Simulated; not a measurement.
# Calculations on CH5AlB

**1. Relaxation**

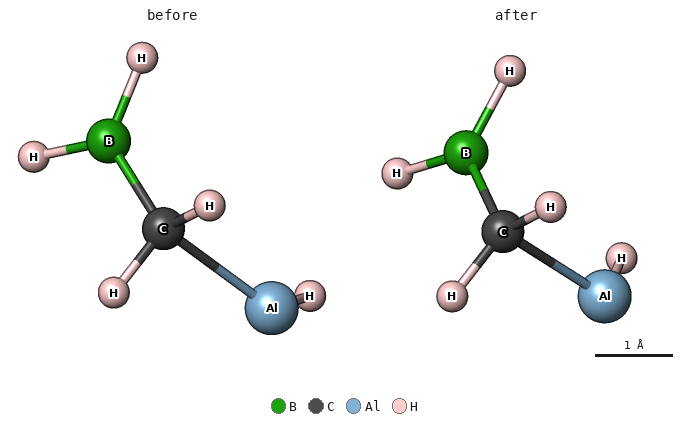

The structure of CH5AlB (multiplicity 2) before (left) and after (right) a relaxation, at one scale.

The picture is a ball-and-stick view, seen from a free direction.

The run was meant to prepare an end point of a later path (torsion) calculation, from a guessed geometry; whether the relaxed structure still is that end point isn't judged here.

These are results of UKS PBE/def2-SVP, not measurements.

Input
```yaml
crystal:
  periodic: [false, false, false]
  atoms:
    - { symbol: B, position_ang: [-0.77094, 0.49258, -0.79173] }
    - { symbol: C, position_ang: [0.38285, 0.53452, 0.21464] }
    - { symbol: Al, position_ang: [0.93532, -1.22533, 1.09299] }
    - { symbol: H, position_ang: [-0.55973, 0.29653, -1.92904] }
    - { symbol: H, position_ang: [-1.87924, 0.62188, -0.42945] }
    - { symbol: H, position_ang: [0.19115, 1.13581, 1.117] }
    - { symbol: H, position_ang: [1.35428, 0.84273, -0.20289] }
    - { symbol: H, position_ang: [0.34633, -2.69872, 0.92846] }
magnetization:
  spin_polarized: true
  initial_magnetization: 1
basis:
  gaussian: { orbitals: def2-SVP }
hamiltonian:
  xc: pbe
relax:
  f_tol: 0.015
  max_steps: 40
```

Launched with:
```bash
dft run input.yaml --threads 1 --pin off --max-ram 2048MiB --backend cpu --events-out ev --progress --plain --runs-dir out
```

What changed between the two?

After 7 geometry steps the energy has fallen by 0.211 eV. The largest force component goes from 1.1 to 0.004 eV/Å. The atom that moves furthest after the best rigid fit is H8 (0.65 Å). By element the largest moves are H 0.65 Å, B 0.25 Å, C 0.22 Å, Al 0.21 Å. Near-neighbour distances that change, for instance: B1–H4 1.173 → 1.221 Å, Al3–H8 1.595 → 1.617 Å, C2–Al3 2.043 → 2.022 Å, C2–H6 1.101 → 1.110 Å. Among the angles between lasting bonds that change: B1–C2–Al3 117.6° → 94.1°, C2–Al3–H8 130.6° → 123.4°, B1–C2–H6 115.0° → 119.8°.

**2. Relaxation**

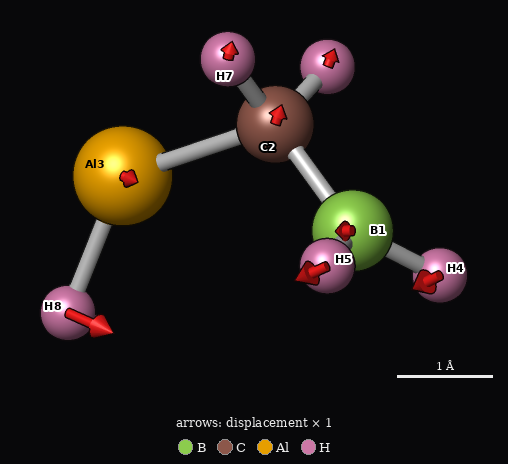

A relaxation of CH5AlB (multiplicity 2). The starting structure is drawn; red arrows show the displacements, at their true length. The two geometries are superimposed by the best rigid fit.

Style: ball-and-stick. Shown from a free direction.

The run was meant to prepare an end point of a later path (torsion) calculation, from a guessed geometry; whether the relaxed structure still is that end point isn't judged here.

The calculation used UKS PBE/def2-SVP. Settings: collinear spin; force threshold 0.015 eV/Å; at most 40 steps.

### Atoms of which element are displaced furthest, and by how much?

Hydrogen: up to 0.66 Å, against 0.24 Å for boron.

### What did the optimiser do to the structure, and how much energy did it gain?

After 8 geometry steps the energy has fallen by 4.96 kcal/mol. The largest force component goes from 1.1 to 0.0046 eV/Å. An H atom moves most after the best rigid fit: 0.66 Å. By element the largest moves are H 0.66 Å, B 0.24 Å, C 0.23 Å, Al 0.22 Å. Near-neighbour distances that change, for instance: B–H 1.173 → 1.221 Å, Al–H 1.595 → 1.617 Å, Al–C 2.043 → 2.022 Å, C–H 1.101 → 1.110 Å. Bond angles that change, for instance: B–C–Al 117.6° → 94.1°, C–Al–H 130.6° → 123.5°, B–C–H 115.0° → 119.8°.

**3. Path**

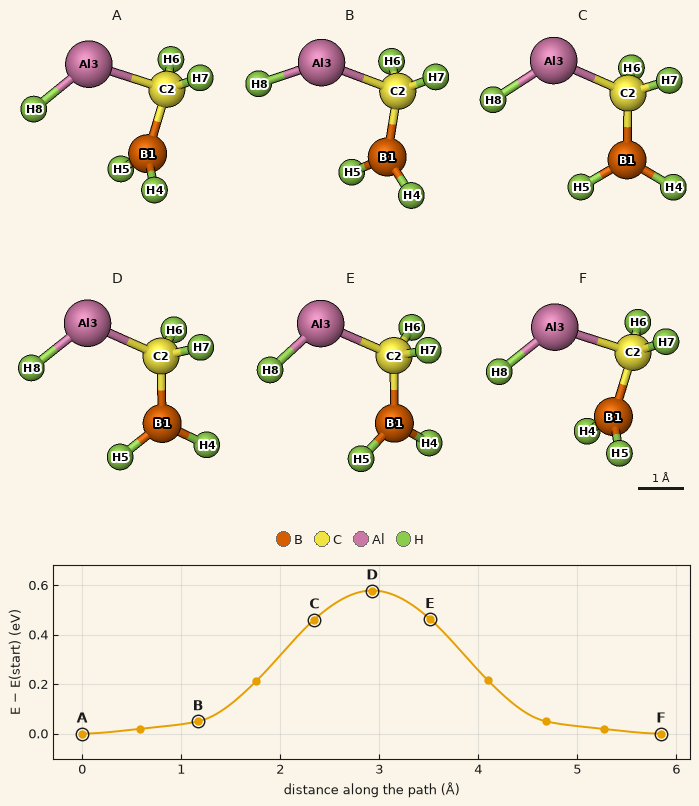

NEB run on CH5AlB (multiplicity 2). Images are numbered from 0 (start) to 10 (end). Frames A to F are images 0, 2, 4, 5, 6, 10. The picture is a ball-and-stick view, seen at a tilt.

The calculation used an electronic-structure code, UKS PBE/def2-SVP.

Input
```yaml
crystal:
  periodic: [false, false, false]
  atoms:
    - { symbol: B, position_ang: [-0.669489, 0.309611, -0.659723] }
    - { symbol: C, position_ang: [0.476853, 0.734005, 0.252895] }
    - { symbol: Al, position_ang: [0.799094, -1.133745, 0.957555] }
    - { symbol: H, position_ang: [-0.448341, -0.087491, -1.793334] }
    - { symbol: H, position_ang: [-1.814406, 0.257894, -0.237634] }
    - { symbol: H, position_ang: [0.263428, 1.321275, 1.170589] }
    - { symbol: H, position_ang: [1.456036, 1.019116, -0.185581] }
    - { symbol: H, position_ang: [-0.063155, -2.420666, 0.495212] }
magnetization:
  spin_polarized: true
  initial_magnetization: 1
basis:
  gaussian: { orbitals: def2-SVP }
hamiltonian:
  xc: pbe
neb:
  order_check: false
  images: 9
  f_tol: 0.05
  max_iterations: 54
  initial_path: idpp
  final_atoms:
    - { symbol: B, position_ang: [-0.66937102, 0.31013954, -0.65990328] }
    - { symbol: C, position_ang: [0.47673481, 0.73434191, 0.25304031] }
    - { symbol: Al, position_ang: [0.79761372, -1.13366041, 0.95853707] }
    - { symbol: H, position_ang: [-1.81507573, 0.26101875, -0.23935212] }
    - { symbol: H, position_ang: [-0.44793401, -0.09011374, -1.79247034] }
    - { symbol: H, position_ang: [0.26376074, 1.32319753, 1.1696193] }
    - { symbol: H, position_ang: [1.45659419, 1.01699989, -0.18530457] }
    - { symbol: H, position_ang: [-0.0623027, -2.42192447, 0.49581263] }
```

Run as
```bash
dft run input.yaml --threads 1 --pin off --max-ram 2048MiB --backend cpu --events-out ev --progress --plain --runs-dir out
```

Read off the barrier and say what moves.

Answer. The motion is a rotation about the B1–C2 bond by about 180°. No bond forms or breaks between the ends. Among the angles between lasting bonds that change up to the highest image: B1–C2–Al3 94.1° → 118.5°, B1–C2–H6 119.8° → 107.6°. The barrier is about 0.58 eV in both directions, with image 5 at the top; the ends have the same energy. The band converged in 8 iterations. The largest component of the band force went from 2.7 to 0.041 eV/Å. The climbing image converged on the top of the path. Its vibrational analysis gives 2 imaginary modes over 30i cm⁻¹, so it isn't confirmed as a transition state.

The run took 3.1 min on 1 thread of Arm Neoverse V2, on a shared host, peak memory 0.15 GiB.
